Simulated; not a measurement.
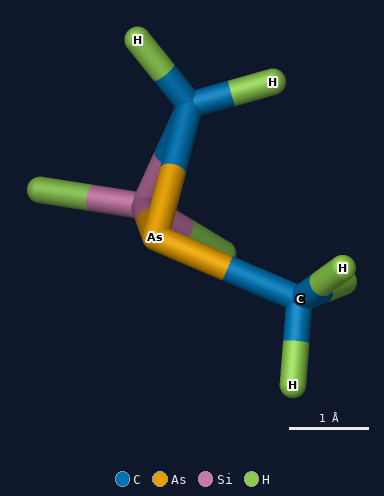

*The input geometry (stick view, seen at a tilt).*

## Run report: C₂H₇AsSi, nudged elastic band

The run: nudged elastic band of C₂H₇AsSi. Method and program: RKS B3LYP/def2-SVP.

One setting was made poor on purpose. It belongs to a series of runs on one base structure; here: band between the two ends.

Input file:
```yaml
crystal:
  periodic: [false, false, false]
  atoms:
    - { symbol: C, position_ang: [-1.122134, 1.402382, -0.073632] }
    - { symbol: As, position_ang: [0.378758, 0.759943, 1.085173] }
    - { symbol: C, position_ang: [0.151767, -1.254119, 0.707569] }
    - { symbol: Si, position_ang: [1.408602, -0.616249, -0.513213] }
    - { symbol: H, position_ang: [-2.045032, 1.411345, 0.525843] }
    - { symbol: H, position_ang: [-0.901774, 2.43048, -0.397228] }
    - { symbol: H, position_ang: [-1.278135, 0.774903, -0.962921] }
    - { symbol: H, position_ang: [0.503677, -1.870227, 1.543862] }
    - { symbol: H, position_ang: [-0.850513, -1.54579, 0.372501] }
    - { symbol: H, position_ang: [2.820956, -1.037224, -0.329755] }
    - { symbol: H, position_ang: [0.999027, -0.512644, -1.9376] }
basis:
  gaussian: { orbitals: def2-SVP }
hamiltonian:
  xc: b3lyp
neb:
  order_check: false
  images: 2
  f_tol: 0.05
  max_iterations: 60
  climbing: false
  final_atoms:
    - { symbol: C, position_ang: [-1.19251385, 1.32544827, -0.31506176] }
    - { symbol: As, position_ang: [0.64501733, 0.60504138, -0.25416479] }
    - { symbol: C, position_ang: [0.28844676, -1.28531279, 0.40810146] }
    - { symbol: Si, position_ang: [1.26572821, -1.7790829, -1.1601727] }
    - { symbol: H, position_ang: [-1.71373807, 1.17118876, 0.6391294] }
    - { symbol: H, position_ang: [-1.15264136, 2.39887866, -0.55272213] }
    - { symbol: H, position_ang: [-1.73128622, 0.80604135, -1.12060904] }
    - { symbol: H, position_ang: [0.69544196, -1.41491697, 1.41965995] }
    - { symbol: H, position_ang: [-0.79375927, -1.47710761, 0.38984772] }
    - { symbol: H, position_ang: [2.64293958, -1.5693663, -0.51561856] }
    - { symbol: H, position_ang: [1.11156392, 1.16198816, 1.08220946] }
  initial_path:
    images:
      - { positions_ang: [[-1.122134, 1.402382, -0.073632], [0.378758, 0.759943, 1.085173], [0.151767, -1.254119, 0.707569], [1.408602, -0.616249, -0.513213], [-2.045032, 1.411345, 0.525843], [-0.901774, 2.43048, -0.397228], [-1.278135, 0.774903, -0.962921], [0.503677, -1.870227, 1.543862], [-0.850513, -1.54579, 0.372501], [2.820956, -1.037224, -0.329755], [0.999027, -0.512644, -1.9376]] }
      - { positions_ang: [[-1.03458002, 1.27181912, -0.19683618], [0.53350173, 0.76044298, 0.82808248], [0.12666431, -1.1710916, 0.81118923], [1.23122805, -0.92902146, -0.65825709], [-1.95452082, 0.92561411, 0.25037805], [-1.11608811, 2.37859474, -0.22184515], [-1.02774151, 0.95996584, -1.22513389], [0.66175773, -1.7122892, 1.62680117], [-0.89592751, -1.41047522, 0.66019253], [2.57388048, -1.40836406, -0.49754571], [0.96702469, 0.27760476, -1.35642644]] }
      - { positions_ang: [[-1.05803997, 1.24617455, -0.27731277], [0.62225484, 0.7088091, 0.38163655], [0.17222423, -1.18148953, 0.71136672], [1.18360345, -1.31663276, -0.87391033], [-1.84408951, 0.84556203, 0.28814019], [-1.19971056, 2.36806096, -0.27367653], [-1.17879191, 0.97034529, -1.27769657], [0.72567938, -1.56051919, 1.58540049], [-0.8770096, -1.38758109, 0.66597477], [2.51454167, -1.58574483, -0.55950023], [1.00453699, 0.83581548, -0.34982328]] }
      - { positions_ang: [[-1.19251385, 1.32544827, -0.31506176], [0.64501733, 0.60504138, -0.25416479], [0.28844676, -1.28531279, 0.40810146], [1.26572821, -1.7790829, -1.1601727], [-1.71373807, 1.17118876, 0.6391294], [-1.15264136, 2.39887866, -0.55272213], [-1.73128622, 0.80604135, -1.12060904], [0.69544196, -1.41491697, 1.41965995], [-0.79375927, -1.47710761, 0.38984772], [2.64293958, -1.5693663, -0.51561856], [1.11156392, 1.16198816, 1.08220946]] }
```

Run as:
```bash
dft run input.yaml --threads 2 --pin off --max-ram 3072MiB --backend cpu --events-out ev --progress --plain --runs-dir out
```

What the program printed:
```
Engine: dft, x86_64-unknown-linux-gnu
Functional definition: B3LYP
  parameter a0 = 0.2
  parameter ax = 0.72
  parameter ac = 0.81
  exchange = (1 - a0 - ax)*slater_x + ax*b88_x + a0*exact_x
  correlation = (1 - ac)*vwn_rpa_c + ac*lyp_c
1209 factors; integrals over basis functions are off by at most 5.1e-4 eV
mean field evaluation 1: about -70887.0221 eV, gradient 6.3e1 eV
mean field evaluation 2: about -70873.7682 eV, gradient 8.8e1 eV
mean field evaluation 4: about -70896.6112 eV, gradient 5.9e0 eV
mean field evaluation 8: about -70896.7127 eV, gradient 2.0e-1 eV
mean field evaluation 16: about -70896.7128 eV, gradient 4.3e-5 eV
mean field -70896.71281532 eV, -2605.4061404450 hartree, gradient 4.3e-5 eV, S^2 0.000000; 0 other end points of the search recorded, 0 dependent functions left out
the calculation of the forces begins
reference -70896.71306521 eV, -2605.4061496283 hartree; 33, 33 occupied and 80, 80 virtual orbitals, 1209 factors
1209 factors; integrals over basis functions are off by at most 8.7e-4 eV
mean field evaluation 32: about -70895.4957 eV, gradient 2.0e-5 eV
mean field -70895.49568620 eV, -2605.3614117749 hartree, gradient 2.0e-5 eV, S^2 0.000000; 0 other end points of the search recorded, 0 dependent functions left out
[... from here on the field's lines of each further geometry are left out, up to the last ...]
NEB iter   1: max|band force component| = 4.559e1 eV/Å  barrier→ = 17.9883 eV  barrier← = 16.7712 eV  Δτ_max = 0.1895 Å  (106 SCF iters)
NEB iter   2: max|band force component| = 1.504e1 eV/Å  barrier→ = 6.1075 eV  barrier← = 4.8904 eV  Δτ_max = 0.1743 Å  (59 SCF iters)
NEB iter   3: max|band force component| = 9.471e0 eV/Å  barrier→ = 3.5411 eV  barrier← = 2.3240 eV  Δτ_max = 0.1978 Å  (58 SCF iters)
NEB iter   4: max|band force component| = 4.845e0 eV/Å  barrier→ = 2.0271 eV  barrier← = 0.8099 eV  Δτ_max = 0.1978 Å  (59 SCF iters)
NEB iter   5: max|band force component| = 2.194e0 eV/Å  barrier→ = 1.5376 eV  barrier← = 0.3205 eV  Δτ_max = 0.2000 Å  (55 SCF iters)
NEB iter   6: max|band force component| = 1.019e0 eV/Å  barrier→ = 1.3449 eV  barrier← = 0.1278 eV  Δτ_max = 0.1543 Å  (58 SCF iters)
NEB iter   7: max|band force component| = 2.800e-1 eV/Å  barrier→ = 1.3075 eV  barrier← = 0.0904 eV  Δτ_max = 0.1079 Å  (55 SCF iters)
NEB iter   8: max|band force component| = 2.489e-1 eV/Å  barrier→ = 1.3073 eV  barrier← = 0.0902 eV  Δτ_max = 0.0712 Å  (53 SCF iters)
NEB iter   9: max|band force component| = 1.549e-1 eV/Å  barrier→ = 1.2957 eV  barrier← = 0.0786 eV  Δτ_max = 0.0698 Å  (50 SCF iters)
NEB iter  10: max|band force component| = 1.259e-1 eV/Å  barrier→ = 1.2832 eV  barrier← = 0.0661 eV  Δτ_max = 0.0189 Å  (51 SCF iters)
NEB iter  11: max|band force component| = 9.080e-2 eV/Å  barrier→ = 1.2814 eV  barrier← = 0.0642 eV  Δτ_max = 0.0109 Å  (49 SCF iters)
the calculation of the forces begins
reference -70895.88804756 eV, -2605.3758307891 hartree; 33, 33 occupied and 80, 80 virtual orbitals, 1209 factors
1209 factors; integrals over basis functions are off by at most 8.5e-4 eV
mean field evaluation 224: about -70895.4320 eV, gradient 1.9e-1 eV
mean field -70895.43214694 eV, -2605.3590767501 hartree, gradient 8.8e-5 eV, S^2 0.000000; 1 other end points of the search recorded, 0 dependent functions left out
the calculation of the forces begins
reference -70895.43240624 eV, -2605.3590862794 hartree; 33, 33 occupied and 80, 80 virtual orbitals, 1209 factors
NEB iter  12: max|band force component| = 2.686e-2 eV/Å  barrier→ = 1.2807 eV  barrier← = 0.0635 eV  Δτ_max = 0.0000 Å  (97 SCF iters)
```

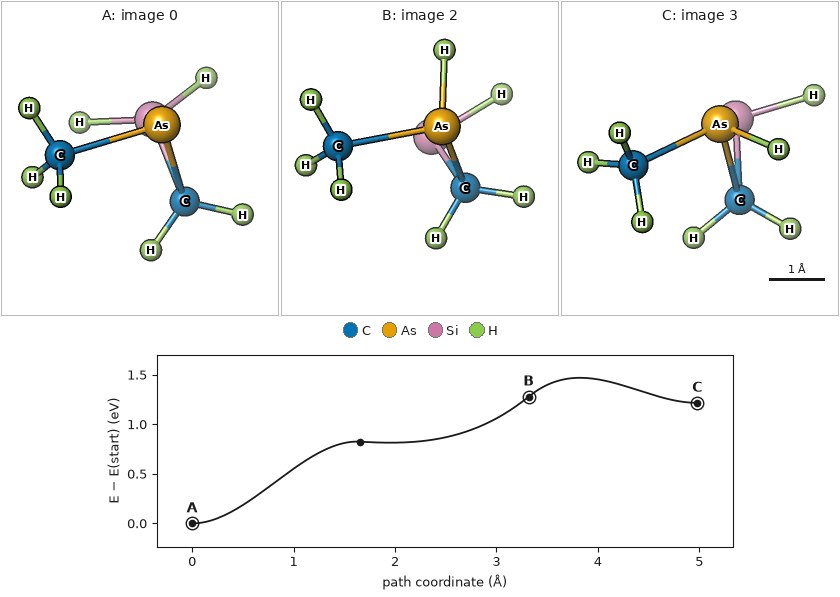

*Images of the last band (counted from 0; ball-and-stick, seen at a tilt) above the energy along the path; the line is a cubic interpolation that uses the forces.*

The highest image is number 2, 1.281 eV above the start and 0.064 eV above the end; the end lies 1.217 eV above the start. The path is 4.98 Å long. The band converged in 12 iterations.

```
Total energy: -70895.43240624 eV, -2605.3590862794 hartree
Atom 0 at    -1.229545     1.317438    -0.323470 Å, force    -0.011391     0.006395     0.031918 eV/Å
Atom 1 at     0.304477     0.735416     0.785796 Å, force    -0.209336     0.105585     0.788097 eV/Å
Atom 2 at     0.320828    -1.262393     0.552047 Å, force    -0.000301    -0.003732     0.038160 eV/Å
Atom 3 at     1.147694    -1.609213    -1.121872 Å, force     0.001077     0.238421    -0.010919 eV/Å
Atom 4 at    -2.026351     1.351554     0.431140 Å, force    -0.249192     0.074236    -0.132659 eV/Å
Atom 5 at    -1.078976     2.335718    -0.709959 Å, force     0.069840    -0.012817     0.004194 eV/Å
Atom 6 at    -1.540980     0.651812    -1.140078 Å, force     0.187547    -0.051594    -0.028788 eV/Å
Atom 7 at     0.814096    -1.591725     1.475888 Å, force     0.003853    -0.228334    -0.011398 eV/Å
Atom 8 at    -0.751714    -1.507965     0.597514 Å, force     0.004727    -0.056998     0.002933 eV/Å
Atom 9 at     2.575545    -1.674896    -0.557236 Å, force    -0.003977     0.030566     0.028063 eV/Å
Atom 10 at     1.530124     1.197056     0.030829 Å, force     0.207154    -0.101728    -0.709602 eV/Å
Dipole moment:    -0.252538     0.140176     0.179475 e Å
this run last wrote the band of iteration 12 to [file]
```

The last band as extended XYZ (Å, eV, eV/Å):
```
11
Properties=species:S:1:pos:R:3:forces:R:3 image=0 energy=-70896.71282
C    -1.1221    1.4024   -0.0736    0.0050   0.0087   0.0001
As    0.3788    0.7599    1.0852   -0.0073  -0.0089  -0.0072
C     0.1518   -1.2541    0.7076    0.0111   0.0022   0.0099
Si    1.4086   -0.6162   -0.5132   -0.0045  -0.0011   0.0001
H    -2.0450    1.4113    0.5258   -0.0011  -0.0014   0.0017
H    -0.9018    2.4305   -0.3972   -0.0034   0.0008  -0.0023
H    -1.2781    0.7749   -0.9629   -0.0003   0.0007   0.0001
H     0.5037   -1.8702    1.5439    0.0003  -0.0038  -0.0016
H    -0.8505   -1.5458    0.3725   -0.0013   0.0029  -0.0020
H     2.8210   -1.0372   -0.3298    0.0004  -0.0010   0.0006
H     0.9990   -0.5126   -1.9376    0.0011   0.0009   0.0005
11
Properties=species:S:1:pos:R:3:forces:R:3 image=1 energy=-70895.88780
C    -1.1315    1.3306   -0.1709    0.0036  -0.0063  -0.0124
As    0.5488    0.6890    0.6779   -0.0102   0.0261   0.0117
C     0.1761   -1.2262    0.6435    0.0092  -0.0149  -0.0297
Si    1.3057   -1.2440   -0.9516    0.0057  -0.0330   0.0150
H    -1.9052    1.3775    0.6113   -0.0035  -0.0003  -0.0053
H    -0.9791    2.3395   -0.5813   -0.0058  -0.0013  -0.0034
H    -1.4659    0.6533   -0.9702   -0.0054   0.0028   0.0012
H     0.5979   -1.7513    1.5085    0.0077   0.0064   0.0054
H    -0.8797   -1.4769    0.4815    0.0068   0.0041   0.0105
H     2.6396   -1.1520   -0.2104   -0.0171  -0.0237  -0.0269
H     1.1585    0.4032   -1.0176    0.0091   0.0400   0.0337
11
Properties=species:S:1:pos:R:3:forces:R:3 image=2 energy=-70895.43215
C    -1.2295    1.3174   -0.3235   -0.0114   0.0064   0.0319
As    0.3045    0.7354    0.7858   -0.2093   0.1056   0.7881
C     0.3208   -1.2624    0.5520   -0.0003  -0.0037   0.0382
Si    1.1477   -1.6092   -1.1219    0.0011   0.2384  -0.0109
H    -2.0264    1.3516    0.4311   -0.2492   0.0742  -0.1327
H    -1.0790    2.3357   -0.7100    0.0698  -0.0128   0.0042
H    -1.5410    0.6518   -1.1401    0.1875  -0.0516  -0.0288
H     0.8141   -1.5917    1.4759    0.0039  -0.2283  -0.0114
H    -0.7517   -1.5080    0.5975    0.0047  -0.0570   0.0029
H     2.5755   -1.6749   -0.5572   -0.0040   0.0306   0.0281
H     1.5301    1.1971    0.0308    0.2072  -0.1017  -0.7096
11
Properties=species:S:1:pos:R:3:forces:R:3 image=3 energy=-70895.49569
C    -1.1925    1.3254   -0.3151    0.0017   0.0141  -0.0133
As    0.6450    0.6050   -0.2542   -0.0125   0.0030   0.0022
C     0.2884   -1.2853    0.4081    0.0041  -0.0003   0.0101
Si    1.2657   -1.7791   -1.1602    0.0050  -0.0056  -0.0036
H    -1.7137    1.1712    0.6391   -0.0008  -0.0003   0.0007
H    -1.1526    2.3989   -0.5527    0.0005  -0.0131   0.0044
H    -1.7313    0.8060   -1.1206    0.0004   0.0021   0.0043
H     0.6954   -1.4149    1.4197    0.0001   0.0004  -0.0035
H    -0.7938   -1.4771    0.3898    0.0050   0.0032  -0.0032
H     2.6429   -1.5694   -0.5156   -0.0050  -0.0005  -0.0004
H     1.1116    1.1620    1.0822    0.0014  -0.0029   0.0023
```

Key numbers:

- outcome: converged
- highest image above the start: 1.281 eV
- highest image above the end: 0.064 eV
- hardware: 2 threads of AMD EPYC (Zen 5), 16 GiB of memory available, shared host
- wall time: 32 s (CPU time 61 s)
- peak memory: 0.3 GiB

Notes:

A deliberately poor setting: few images. Whether the highest image is a saddle point, and of what order, was not checked.
